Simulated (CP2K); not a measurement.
# CHF2I (difluoroiodomethane): a first try and a second

Aim: energy and gradient of CHF2I (difluoroiodomethane) at GFN0-xTB.

The calculation is run with CP2K 2026.2.

2 further runs of the same task are left out: 1 that didn't finish, 1 set aside as unsound or not needed.

## 1. The structure to begin with

The species is CHF2I (5 atoms), meant as a singlet with charge 0. SMILES: `FC(F)I`. The shape is that of a PBE0-D4/def2-TZVP optimisation.

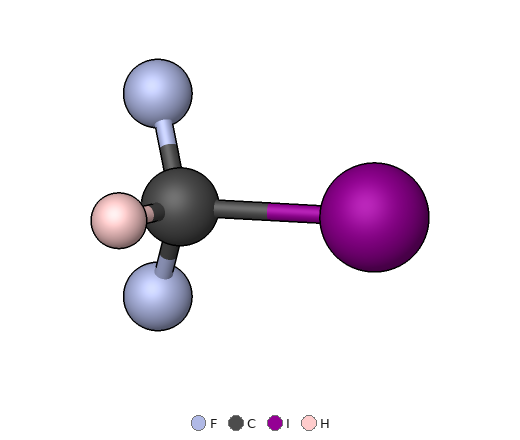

Viewed from a chosen angle; fluorine light blue, carbon dark grey, iodine purple, hydrogen pink.

## 2. Try one

molecule.xyz reads:

```xyz
5

F      0.211000    -0.537300     1.259800
C      0.192700    -0.022000     0.029500
F      0.626100    -0.950000    -0.825200
I     -1.810300     0.574600    -0.487400
H      0.830500     0.861000    -0.018300
```

run.inp reads:

```
&GLOBAL
  PROJECT_NAME run
  RUN_TYPE ENERGY_FORCE
  PRINT_LEVEL MEDIUM
&END

&FORCE_EVAL
  METHOD Quickstep
  &DFT
    &QS
      METHOD XTB
      EPS_DEFAULT 1.0E-10
      &XTB
        GFN_TYPE 0
        CHECK_ATOMIC_CHARGES F
      &END
    # isolated system
    &POISSON
      PERIODIC NONE
      POISSON_SOLVER ANALYTIC
    &END
    &SCF
      SCF_GUESS ATOMIC
      EPS_SCF 1.0E-07
      MAX_SCF 150
      ADDED_MOS 8
      &DIAGONALIZATION
        ALGORITHM STANDARD
      &END
      &MIXING
        METHOD DIRECT_P_MIXING
        ALPHA 0.4
      &END
      &SMEAR ON
        METHOD FERMI_DIRAC
        ELECTRONIC_TEMPERATURE [K] 300
      &END
    &END
    &PRINT
      &MOMENTS
        PERIODIC F
        REFERENCE COM
        MAX_MOMENT 1
      &END
      &MO ON
        ENERGIES T
        OCCUPATION_NUMBERS T
        NDIGITS 6
        &EACH
          QS_SCF 0
        &END
        ADD_LAST NUMERIC
      &END
      &HIRSHFELD OFF
      &END
    &END
  &END
  &SUBSYS
    # box in angstrom
    &CELL
      ABC 14.6 13.8 14.1
      PERIODIC NONE
    &END
    &TOPOLOGY
      COORD_FILE_NAME molecule.xyz
      COORD_FILE_FORMAT XYZ
      &CENTER_COORDINATES
      &END
    &END
  &END
  &PRINT
    &FORCES ON
    &END
  &END
&END
```

Launch:

```sh
$ OMP_NUM_THREADS=1 cp2k.psmp -i run.inp -o run.out
```

The program printed:

```text
Possible matches for unknown subsection

 POISSON

   keyword EPSISO in section %__ROOT__%FORCE_EVAL%DFT%QS score:  106
   keyword EPS_ISO in section %__ROOT__%FORCE_EVAL%DFT%QS score:  105
   keyword EPSSVD in section %__ROOT__%FORCE_EVAL%DFT%QS score:  105
   enum PS in section %__ROOT__%FORCE_EVAL%DFT%QS for keyword EXTRAPOLATION score:  105
   enum PS in section %__ROOT__%FORCE_EVAL%DFT%QS for keyword INTERPOLATION score:  105

 *******************************************************************************
 *   ___                                                                       *
 *  /   \                                                                      *
 * [ABORT]                                                                     *
 *  \___/                unknown subsection POISSON of section QS              *
 *    |                                                                        *
 *  O/|                                                                        *
 * /| |                                                                        *
 * / \                                               input/input_parsing.F:192 *
 *******************************************************************************

 ===== Routine Calling Stack =====

            5 section_vals_parse
            4 section_vals_parse
            3 section_vals_parse
            2 section_vals_parse
            1 read_input
```

Run time: 0.86 s. Hardware: 1 thread of Intel Xeon 6975P-C (Granite Rapids), shared host; peak memory 0.16 GiB.

## 3. Diagnosis

The input was rejected.

The log says `\___/                unknown subsection POISSON of section QS`. What is wrong: a section of the input isn't closed.

## 4. Try two

molecule.xyz is that of step 2.

qs.inp reads:

```
&GLOBAL
   PROJECT qs
   RUN_TYPE ENERGY_FORCE
   PRINT_LEVEL MEDIUM
&END GLOBAL

&FORCE_EVAL
   METHOD QUICKSTEP
   &DFT
      CHARGE 0
      MULTIPLICITY 1
      &QS
         METHOD XTB
         EPS_DEFAULT 1.0E-10
         &XTB
            GFN_TYPE 0
            CHECK_ATOMIC_CHARGES F
         &END XTB
      &END QS
      &POISSON
         PERIODIC NONE
         POISSON_SOLVER ANALYTIC
      &END POISSON
      &SCF
         SCF_GUESS ATOMIC
         EPS_SCF 1.0E-07
         MAX_SCF 150
         ADDED_MOS 8
         &DIAGONALIZATION
            ALGORITHM STANDARD
         &END DIAGONALIZATION
         &MIXING
            METHOD DIRECT_P_MIXING
            ALPHA 0.4
         &END MIXING
         &SMEAR ON
            METHOD FERMI_DIRAC
            ELECTRONIC_TEMPERATURE [K] 300
         &END SMEAR
      &END SCF
      &PRINT
         &MOMENTS
            PERIODIC F
            REFERENCE COM
            MAX_MOMENT 1
         &END MOMENTS
         &MO ON
            ENERGIES T
            OCCUPATION_NUMBERS T
            NDIGITS 6
            &EACH
               QS_SCF 0
            &END EACH
            ADD_LAST NUMERIC
         &END MO
         &HIRSHFELD OFF
         &END HIRSHFELD
      &END PRINT
   &END DFT
   &SUBSYS
      &CELL
         ABC [angstrom] 14.6 13.8 14.1
         PERIODIC NONE
      &END CELL
      &TOPOLOGY
         COORD_FILE_NAME molecule.xyz
         COORD_FILE_FORMAT XYZ
         &CENTER_COORDINATES
         &END CENTER_COORDINATES
      &END TOPOLOGY
   &END SUBSYS
   &PRINT
      &FORCES ON
      &END FORCES
   &END PRINT
&END FORCE_EVAL
```

Launch:

```sh
$ OMP_NUM_THREADS=1 cp2k.psmp -i qs.inp > qs.out 2>&1
```

The program printed:

```text
CP2K| version string:                                       CP2K version 2026.2
[...]
 GLOBAL| Method name                                                        CP2K
[...]
 GLOBAL| Run type                                                   ENERGY_FORCE
[...]
                             - Atoms:                                          5
[...]
                             - Spherical basis functions:                     23
[...]
 Number of electrons:                                                         26
[...]
  Fermi energy:                                                -0.28917006469691
[...]
 TB_DIPOLE| Moment [Debye]          2.22002882       0.61154216       0.32105996
 TB_DIPOLE| Derivative [a.u.]       0.00000000       0.00000000       0.00000000
[...]
 ENERGY| Total FORCE_EVAL ( QS ) energy [hartree]            -13.897832087065503
 FORCES| Atomic forces [hartree/bohr]
 FORCES|   Atom     x               y               z               |f|
 FORCES|      1  3.42001990E-03 -5.31322502E-03  5.97864700E-03   8.69891466E-03
 FORCES|      2  4.15819050E-03  1.24540973E-02 -1.64113225E-03   1.32320974E-02
 FORCES|      3  4.98730886E-03 -6.86872802E-03 -1.89012867E-03   8.69627855E-03
 FORCES|      4 -1.35276245E-02  3.92452605E-03 -3.46946132E-03   1.45064017E-02
 FORCES|      5  9.62105231E-04 -4.19667029E-03  1.02207523E-03   4.42519217E-03
 FORCES| Sum    -5.45353693E-17  4.42354486E-17  1.52438825E-16
 FORCES| Total atomic force                                       1.67834671E-16
[...]
```

Run time: 0.82 s. Hardware: 1 thread of Intel Xeon 6975P-C (Granite Rapids), shared host; peak memory 0.19 GiB.

## 5. What came out

Level: GFN0-xTB.

| quantity | value |
| --- | --- |
| total energy | -13.89783 Eh |
| dipole moment (from atomic charges alone) | 2.32 D |
| HOMO energy | -11.45 eV |
| LUMO energy | -6.97 eV |
| HOMO–LUMO gap | 4.48 eV |
| dispersion energy | -2.47 kJ/mol |
| largest force on an atom | 0.746 eV/Å |

**Reading.** The dipole comes from point charges on the atoms alone, without atomic dipoles, so it is partial. The largest force is 0.75 eV/Å: the shape isn't a stationary point for this species at this level.
